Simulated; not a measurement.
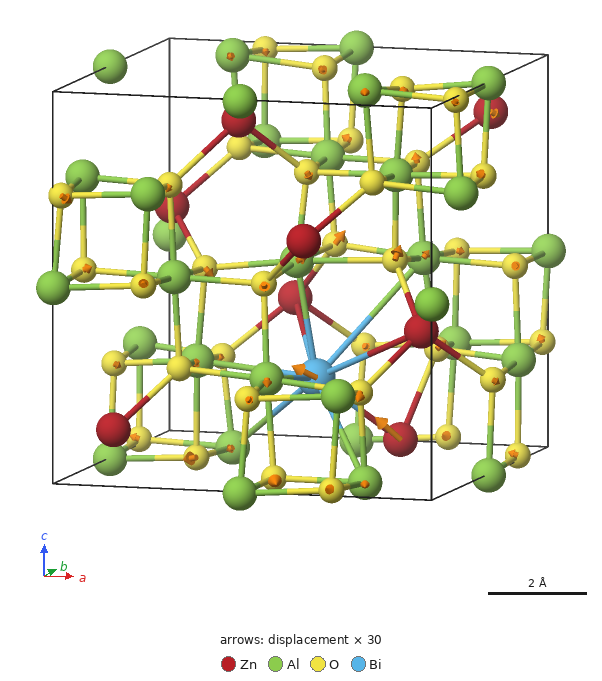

This is a relaxation of a defect cell of composition Zn$_{8}$Al$_{16}$O$_{31}$Bi (cell charge −1). The starting structure is drawn; orange arrows show the displacements, magnified 30 times.

The picture is a ball-and-stick view of the cell of the calculation, seen slightly off an axis.

Theory: DFT, HSE06, PAW, plane waves. (plane-wave cutoff 420 eV; k-point mesh 1 × 1 × 1; mesh shifted by (0.25, 0.25, 0.25); no spin polarisation; atoms relaxed in a fixed cell; force threshold 0.03 eV/Å; at most 80 steps)

What happened in the run?

A Zn atom moves most: 0.026 Å along [−1 −1 1]. By element the largest moves are Zn 0.026 Å, Bi 0.022 Å, O 0.013 Å, Al 0.008 Å. The cell stays as it was. Near-neighbour distances that change, for instance: Al–Bi 3.386 → 3.400 Å, Al–Bi 2.488 → 2.475 Å, O–Zn 2.436 → 2.449 Å, O–Zn 2.014 → 2.023 Å. Over 3 accepted moves (4 points after the start) the energy falls by 32.5 meV per cell of the calculation. The largest force component goes from 0.29 to 0.018 eV/Å. 1 step only repeated the SCF at the same geometry.

Limits of the set-up: the periodic images lie only 8.1 Å apart, so the values are limited by the cell's size; the cell is charged, on a uniform background, and energies carry no finite-size correction.

Timing: the HSE06 relaxation behind this (56 atoms in its input) took 15 s of wall time on one NVIDIA GB200 GPU, with 8 threads of Arm Neoverse V2. The command was `dft run in.yaml --threads 8 --pin off --max-ram 118750MiB --runs-dir r --events-out ev --progress --plain --backend cuda --devices 0, --max-vram 170GiB`. The host was shared with other jobs. The program was a development build.
